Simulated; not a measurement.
**C3H9B: geometry relaxation (part 1 of 2)**

C3H9B, SMILES CB(C)C, computed with HF/STO-3G, RHF.

The geometry comes from this level: PBE0-D4/def2-TZVP. Figures and captions count atoms from 1; the log counts them from 0 in places.

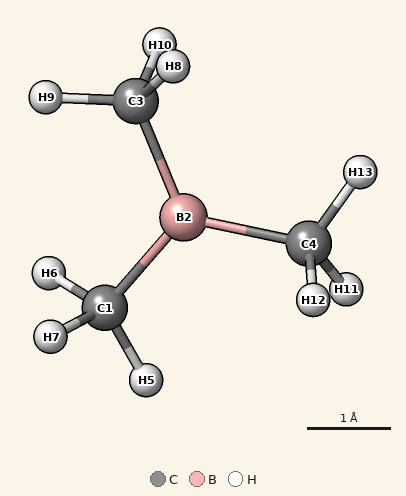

**Figure 1.** The starting structure (ball-and-stick view, seen at a tilt; atoms are numbered from 1 in the order of the input).

**Input file**
```yaml
crystal:
  periodic: [false, false, false]
  atoms:
    - {symbol: C, position_ang: [-0.854410, 1.203250, -0.526250]}
    - {symbol: B, position_ang: [0.009670, -0.001820, -0.012960]}
    - {symbol: C, position_ang: [1.025940, 0.218020, 1.160910]}
    - {symbol: C, position_ang: [-0.157970, -1.424520, -0.651290]}
    - {symbol: H, position_ang: [-1.389200, 1.030580, -1.462480]}
    - {symbol: H, position_ang: [-0.260570, 2.119020, -0.618160]}
    - {symbol: H, position_ang: [-1.603200, 1.429680, 0.246020]}
    - {symbol: H, position_ang: [1.086650, -0.636310, 1.841660]}
    - {symbol: H, position_ang: [0.876090, 1.133000, 1.738570]}
    - {symbol: H, position_ang: [2.022550, 0.291940, 0.699870]}
    - {symbol: H, position_ang: [-0.238440, -1.389520, -1.742070]}
    - {symbol: H, position_ang: [-1.123710, -1.821720, -0.305050]}
    - {symbol: H, position_ang: [0.606590, -2.151600, -0.368790]}
basis:
  gaussian: {orbitals: STO-3G}
hamiltonian: {xc: hf}
relax: {f_tol: 0.002}
output: {orbitals: {seedname: orbitals}}
```

Command:
```bash
dft run molecule.yaml --threads 1 --pin off --max-ram 3480MiB --events-out events.jsonl --progress --plain --runs-dir runs
```

**The program's output**
```
The last accepted step is kept in runs//last_step.txt (removed where the run ends without a failure and the disk answers)
Functional definition: HF
  name "HF"
  exchange = exact_x
  correlation = 0
432 factors; integrals over basis functions are off by at most 1.7e-5 eV
mean field evaluation 1: about -3859.1820 eV, gradient 1.4e1 eV
mean field evaluation 2: about -3859.3012 eV, gradient 1.4e1 eV
mean field evaluation 4: about -3860.1577 eV, gradient 2.3e-1 eV
mean field evaluation 8: about -3860.1575 eV, gradient 1.6e-5 eV
mean field -3860.15748504 eV, -141.8581710664 hartree, gradient 4.0e-5 eV, S^2 0.000000; 0 other end points of the search recorded, 0 dependent functions left out
the calculation of the forces begins
reference -3860.15748504 eV, -141.8581710664 hartree; 16, 16 occupied and 13, 13 virtual orbitals, 432 factors
relax step   1: F+E_penalty+E_count = -3860.15748504 eV  Δ(F+E_penalty+E_count) = +0.000e0 eV  max|allowed force component| = 9.936e-1 eV/Å  Δτ_max = 0.0000 Å  (25 SCF iters, accepted)
these checks for a lower state are left out or cut short: starts, cluster_reference, orbital_swaps, neighbouring_geometries, increment
432 factors; integrals over basis functions are off by at most 1.8e-5 eV
mean field evaluation 16: about -3860.2008 eV, gradient 8.1e-6 eV
mean field -3860.20078727 eV, -141.8597623942 hartree, gradient 8.1e-6 eV, S^2 0.000000; 0 other end points of the search recorded, 0 dependent functions left out
[... from here on the field's lines of each further geometry are left out, up to the last ...]
relax step   2: F+E_penalty+E_count = -3860.20078727 eV  Δ(F+E_penalty+E_count) = -4.330e-2 eV  max|allowed force component| = 1.784e-1 eV/Å  Δτ_max = 0.0249 Å  (21 SCF iters, accepted)
relax step   3: F+E_penalty+E_count = -3860.20184660 eV  Δ(F+E_penalty+E_count) = -1.059e-3 eV  max|allowed force component| = 5.204e-2 eV/Å  Δτ_max = 0.0097 Å  (23 SCF iters, accepted)
relax step   4: F+E_penalty+E_count = -3860.20218401 eV  Δ(F+E_penalty+E_count) = -3.374e-4 eV  max|allowed force component| = 4.617e-3 eV/Å  Δτ_max = 0.0206 Å  (22 SCF iters, accepted)
relax step   5: F+E_penalty+E_count = -3860.20239204 eV  Δ(F+E_penalty+E_count) = -2.080e-4 eV  max|allowed force component| = 3.022e-2 eV/Å  Δτ_max = 0.0318 Å  (21 SCF iters, accepted)
relax step   6: F+E_penalty+E_count = -3860.20256223 eV  Δ(F+E_penalty+E_count) = -1.702e-4 eV  max|allowed force component| = 3.681e-2 eV/Å  Δτ_max = 0.0286 Å  (21 SCF iters, accepted)
relax step   7: F+E_penalty+E_count = -3860.20278672 eV  Δ(F+E_penalty+E_count) = -2.245e-4 eV  max|allowed force component| = 4.077e-2 eV/Å  Δτ_max = 0.0273 Å  (22 SCF iters, accepted)
relax step   8: F+E_penalty+E_count = -3860.20303945 eV  Δ(F+E_penalty+E_count) = -2.527e-4 eV  max|allowed force component| = 3.997e-2 eV/Å  Δτ_max = 0.0313 Å  (22 SCF iters, accepted)
relax step   9: F+E_penalty+E_count = -3860.20322050 eV  Δ(F+E_penalty+E_count) = -1.810e-4 eV  max|allowed force component| = 4.147e-2 eV/Å  Δτ_max = 0.0303 Å  (21 SCF iters, accepted)
relax step  10: F+E_penalty+E_count = -3860.20223833 eV  Δ(F+E_penalty+E_count) = +9.822e-4 eV  max|allowed force component| = 1.190e-1 eV/Å  Δτ_max = 0.0744 Å  (20 SCF iters, rejected (line search))
relax step  11: F+E_penalty+E_count = -3860.19670713 eV  Δ(F+E_penalty+E_count) = +6.513e-3 eV  max|allowed force component| = 3.303e-1 eV/Å  Δτ_max = 0.0232 Å  (22 SCF iters, rejected (line search))
relax step  12: F+E_penalty+E_count = -3860.20346715 eV  Δ(F+E_penalty+E_count) = -2.466e-4 eV  max|allowed force component| = 9.271e-4 eV/Å  Δτ_max = 0.0106 Å  (22 SCF iters, accepted)
relax step  13: F+E_penalty+E_count = -3860.20359186 eV  Δ(F+E_penalty+E_count) = -1.247e-4 eV  max|allowed force component| = 6.720e-3 eV/Å  Δτ_max = 0.0235 Å  (22 SCF iters, accepted)
relax step  14: F+E_penalty+E_count = -3860.20073942 eV  Δ(F+E_penalty+E_count) = +2.852e-3 eV  max|allowed force component| = 2.167e-1 eV/Å  Δτ_max = 0.1173 Å  (26 SCF iters, rejected (line search))
relax step  15: F+E_penalty+E_count = -3860.20361681 eV  Δ(F+E_penalty+E_count) = -2.496e-5 eV  max|allowed force component| = 2.217e-2 eV/Å  Δτ_max = 0.0086 Å  (22 SCF iters, accepted)
relax step  16: F+E_penalty+E_count = -3860.20373233 eV  Δ(F+E_penalty+E_count) = -1.155e-4 eV  max|allowed force component| = 1.903e-2 eV/Å  Δτ_max = 0.0280 Å  (21 SCF iters, accepted)
relax step  17: F+E_penalty+E_count = -3860.20313352 eV  Δ(F+E_penalty+E_count) = +5.988e-4 eV  max|allowed force component| = 1.196e-1 eV/Å  Δτ_max = 0.0635 Å  (20 SCF iters, rejected (line search))
relax step  18: F+E_penalty+E_count = -3860.20300548 eV  Δ(F+E_penalty+E_count) = +7.268e-4 eV  max|allowed force component| = 1.726e-1 eV/Å  Δτ_max = 0.0069 Å  (23 SCF iters, rejected (line search))
relax step  19: F+E_penalty+E_count = -3860.20376372 eV  Δ(F+E_penalty+E_count) = -3.139e-5 eV  max|allowed force component| = 7.899e-3 eV/Å  Δτ_max = 0.0035 Å  (23 SCF iters, accepted)
relax step  20: F+E_penalty+E_count = -3860.20383505 eV  Δ(F+E_penalty+E_count) = -7.133e-5 eV  max|allowed force component| = 2.351e-2 eV/Å  Δτ_max = 0.0273 Å  (21 SCF iters, accepted)
relax step  21: F+E_penalty+E_count = -3860.20385506 eV  Δ(F+E_penalty+E_count) = -2.001e-5 eV  max|allowed force component| = 2.411e-2 eV/Å  Δτ_max = 0.0124 Å  (23 SCF iters, accepted)
relax step  22: F+E_penalty+E_count = -3860.20387943 eV  Δ(F+E_penalty+E_count) = -2.438e-5 eV  max|allowed force component| = 1.611e-2 eV/Å  Δτ_max = 0.0103 Å  (23 SCF iters, accepted)
relax step  23: F+E_penalty+E_count = -3860.20391059 eV  Δ(F+E_penalty+E_count) = -3.115e-5 eV  max|allowed force component| = 1.222e-2 eV/Å  Δτ_max = 0.0185 Å  (22 SCF iters, accepted)
relax step  24: F+E_penalty+E_count = -3860.20392365 eV  Δ(F+E_penalty+E_count) = -1.306e-5 eV  max|allowed force component| = 9.954e-3 eV/Å  Δτ_max = 0.0173 Å  (22 SCF iters, accepted)
relax step  25: F+E_penalty+E_count = -3860.20382020 eV  Δ(F+E_penalty+E_count) = +1.035e-4 eV  max|allowed force component| = 4.474e-2 eV/Å  Δτ_max = 0.0227 Å  (21 SCF iters, rejected (line search))
relax step  26: F+E_penalty+E_count = -3860.20393104 eV  Δ(F+E_penalty+E_count) = -7.387e-6 eV  max|allowed force component| = 6.100e-3 eV/Å  Δτ_max = 0.0111 Å  (23 SCF iters, accepted)
relax step  27: F+E_penalty+E_count = -3860.20393302 eV  Δ(F+E_penalty+E_count) = -1.986e-6 eV  max|allowed force component| = 6.523e-3 eV/Å  Δτ_max = 0.0028 Å  (23 SCF iters, accepted)
the calculation of the forces begins
reference -3860.20393536 eV, -141.8598780841 hartree; 16, 16 occupied and 13, 13 virtual orbitals, 432 factors
relax step  28: F+E_penalty+E_count = -3860.20393536 eV  Δ(F+E_penalty+E_count) = -2.333e-6 eV  max|allowed force component| = 6.036e-4 eV/Å  Δτ_max = 0.0020 Å  (23 SCF iters, accepted)
```

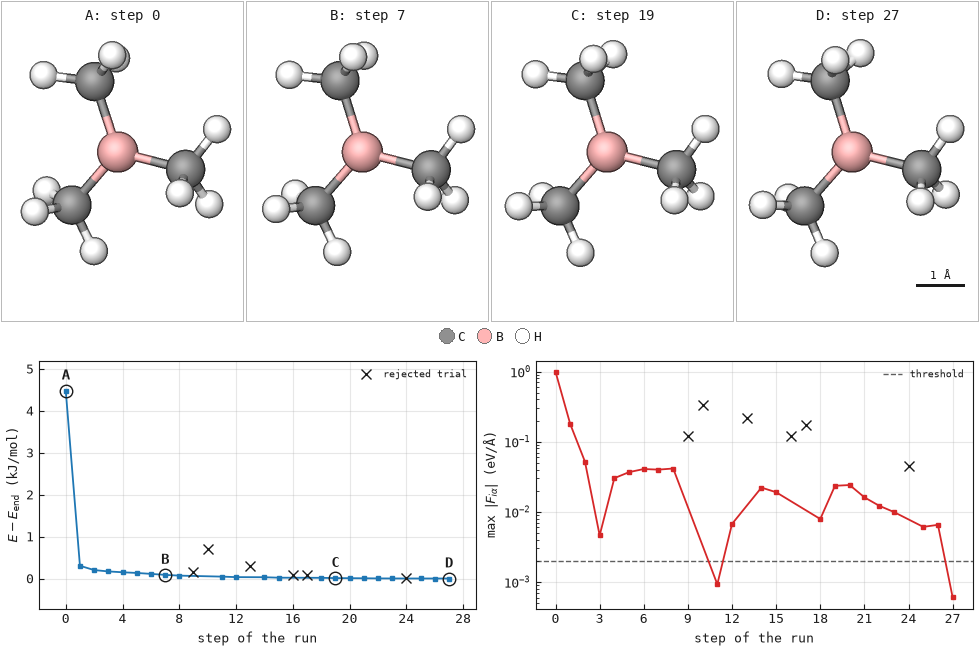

**Figure 2.** Frames of the relaxation (ball-and-stick view, seen at a tilt) above the curves, on which the letters mark them (the first geometry is step 0 here and step 1 in the log).

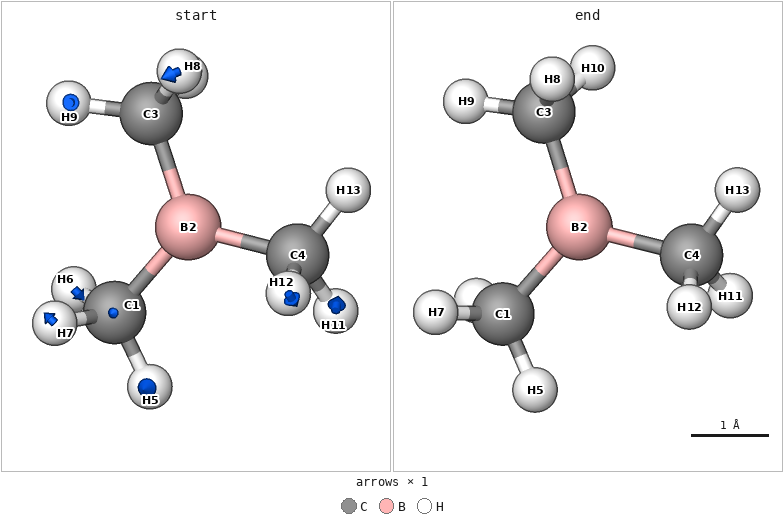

**Figure 3.** Before (left) and after (right) the relaxation, at one scale (ball-and-stick view, seen at a tilt). The blue arrows give the displacements, at true length. The largest move after the best rigid fit is that of H5, 0.33 Å. Largest moves by element: H 0.33 Å, C 0.11 Å, B 0.02 Å. Distances before and after: B2–C3 1.568 → 1.582 Å, C1–H6 1.095 → 1.086 Å, C1–H5 1.092 → 1.083 Å, C3–H8 1.094 → 1.086 Å. Among the angles that change: B2–C3–H10 106.4° → 109.9°, B2–C4–H12 107.1° → 109.9°, B2–C4–H11 112.6° → 110.0°. After 27 geometry steps the energy has fallen by 4.48 kJ/mol. Largest force component: 0.99 eV/Å at the start, 0.0006 eV/Å at the end. The line search rejected the trial steps at points 9, 10, 13, 16, 17, 24 (counted from 0) and went back. (Atoms are counted from 1 in the order of the input.)

```
432 factors; integrals over basis functions are off by at most 1.7e-5 eV
mean field -3860.20393536 eV, -141.8598780841 hartree, gradient 7.1e-6 eV, S^2 0.000000; 1 other end points of the search recorded, 0 dependent functions left out
the calculation of the forces begins
reference -3860.20393536 eV, -141.8598780841 hartree; 16, 16 occupied and 13, 13 virtual orbitals, 432 factors
Total energy: -3860.20393536 eV, -141.8598780841 hartree
Atom 0 at    -0.937492     1.189762    -0.455003 Å, force     0.000417    -0.000442     0.000128 eV/Å
Atom 1 at    -0.000094    -0.000039     0.000094 Å, force     0.000217     0.000279    -0.000320 eV/Å
Atom 2 at     1.060139     0.224677     1.151984 Å, force    -0.000098    -0.000110    -0.000604 eV/Å
Atom 3 at    -0.122731    -1.414467    -0.696897 Å, force     0.000094     0.000518     0.000335 eV/Å
Atom 4 at    -1.624305     0.927093    -1.250212 Å, force    -0.000112     0.000027    -0.000007 eV/Å
Atom 5 at    -0.335039     2.028665    -0.790936 Å, force    -0.000078    -0.000011     0.000036 eV/Å
Atom 6 at    -1.518402     1.547860     0.389905 Å, force    -0.000147     0.000093     0.000038 eV/Å
Atom 7 at     0.879866    -0.473893     1.963773 Å, force     0.000042     0.000078     0.000267 eV/Å
Atom 8 at     1.056388     1.227299     1.561635 Å, force     0.000089    -0.000298    -0.000007 eV/Å
Atom 9 at     2.059180     0.013836     0.781720 Å, force    -0.000225     0.000155     0.000258 eV/Å
Atom 10 at     0.047270    -1.317564    -1.765181 Å, force     0.000035    -0.000010    -0.000137 eV/Å
Atom 11 at    -1.131928    -1.798522    -0.580258 Å, force    -0.000226    -0.000217     0.000003 eV/Å
Atom 12 at     0.567138    -2.154707    -0.310645 Å, force    -0.000008    -0.000060     0.000010 eV/Å
Dipole moment:     0.000028     0.000008    -0.000027 e Å
```

**Trajectory as extended XYZ (Å, eV, eV/Å), 17 of the 28 frames kept, from step=1 to step=28**
```
13
Properties=species:S:1:pos:R:3:forces:R:3 step=1 energy=-3860.15749
C    -0.8544    1.2032   -0.5262   -0.5777   0.8839   0.1128
B     0.0097   -0.0018   -0.0130    0.0387  -0.0002  -0.0453
C     1.0259    0.2180    1.1609    0.9936   0.0154   0.4095
C    -0.1580   -1.4245   -0.6513   -0.5804  -0.8510  -0.3127
H    -1.3892    1.0306   -1.4625    0.2684   0.0244   0.3271
H    -0.2606    2.1190   -0.6182   -0.1748  -0.4356  -0.0939
H    -1.6032    1.4297    0.2460    0.2591  -0.1637  -0.3809
H     1.0866   -0.6363    1.8417   -0.1710   0.3774  -0.2147
H     0.8761    1.1330    1.7386   -0.0483  -0.3866  -0.2019
H     2.0225    0.2919    0.6999   -0.4404   0.0296   0.2205
H    -0.2384   -1.3895   -1.7421    0.1896   0.0200   0.4230
H    -1.1237   -1.8217   -0.3050    0.4623   0.1400  -0.1016
H     0.6066   -2.1516   -0.3688   -0.2193   0.3466  -0.1417
13
Properties=species:S:1:pos:R:3:forces:R:3 step=3 energy=-3860.20185
C    -0.8648    1.2172   -0.5176   -0.0112  -0.0205   0.0206
B     0.0043   -0.0022   -0.0067    0.0520   0.0120  -0.0504
C     1.0491    0.2150    1.1607   -0.0252   0.0051   0.0054
C    -0.1762   -1.4344   -0.6532   -0.0120   0.0036   0.0231
H    -1.3835    1.0243   -1.4487    0.0031  -0.0021   0.0013
H    -0.2598    2.1095   -0.6383    0.0099   0.0000  -0.0039
H    -1.6129    1.4514    0.2351   -0.0133   0.0084   0.0072
H     1.0784   -0.6278    1.8423   -0.0045  -0.0030   0.0085
H     0.8746    1.1185    1.7325    0.0004  -0.0006   0.0062
H     2.0404    0.2950    0.7214    0.0052  -0.0014  -0.0131
H    -0.2386   -1.3822   -1.7346    0.0058   0.0069  -0.0039
H    -1.1186   -1.8520   -0.3076   -0.0125  -0.0113   0.0001
H     0.6077   -2.1324   -0.3852    0.0023   0.0030  -0.0011
13
Properties=species:S:1:pos:R:3:forces:R:3 step=4 energy=-3860.20218
C    -0.8688    1.2152   -0.5137    0.0007   0.0027   0.0006
B     0.0062   -0.0017   -0.0084   -0.0010   0.0028   0.0046
C     1.0492    0.2163    1.1603   -0.0003  -0.0044  -0.0031
C    -0.1732   -1.4335   -0.6556    0.0009  -0.0007   0.0011
H    -1.3990    1.0175   -1.4371   -0.0046   0.0013  -0.0026
H    -0.2618    2.1044   -0.6489   -0.0030  -0.0011  -0.0020
H    -1.6067    1.4578    0.2468    0.0029  -0.0010   0.0007
H     1.0661   -0.6214    1.8488    0.0020  -0.0018   0.0013
H     0.8822    1.1256    1.7250   -0.0004   0.0029  -0.0025
H     2.0431    0.2813    0.7235   -0.0009  -0.0024   0.0032
H    -0.2217   -1.3786   -1.7378    0.0017  -0.0008   0.0014
H    -1.1214   -1.8488   -0.3228    0.0018   0.0036  -0.0022
H     0.6057   -2.1341   -0.3800    0.0002  -0.0010  -0.0006
13
Properties=species:S:1:pos:R:3:forces:R:3 step=6 energy=-3860.20256
C    -0.8807    1.2108   -0.5042   -0.0133   0.0316  -0.0121
B     0.0065   -0.0009   -0.0080   -0.0344  -0.0065   0.0313
C     1.0498    0.2179    1.1600    0.0368  -0.0042   0.0041
C    -0.1636   -1.4304   -0.6626   -0.0060  -0.0154  -0.0275
H    -1.4461    0.9990   -1.4042    0.0122   0.0096   0.0246
H    -0.2693    2.0908   -0.6817   -0.0283  -0.0255   0.0057
H    -1.5873    1.4782    0.2785    0.0337  -0.0095  -0.0316
H     1.0356   -0.6044    1.8684    0.0046   0.0235  -0.0225
H     0.9055    1.1446    1.7031    0.0059  -0.0173  -0.0139
H     2.0490    0.2411    0.7295   -0.0325  -0.0029   0.0258
H    -0.1708   -1.3686   -1.7465   -0.0022  -0.0071   0.0331
H    -1.1282   -1.8392   -0.3689    0.0366   0.0194  -0.0123
H     0.5997   -2.1388   -0.3633   -0.0130   0.0042  -0.0048
```

Run time: the run behind this (13 atoms in its input) took 16 s of wall time on one thread of Arm Neoverse V2. The host was shared, and the program was a development build.
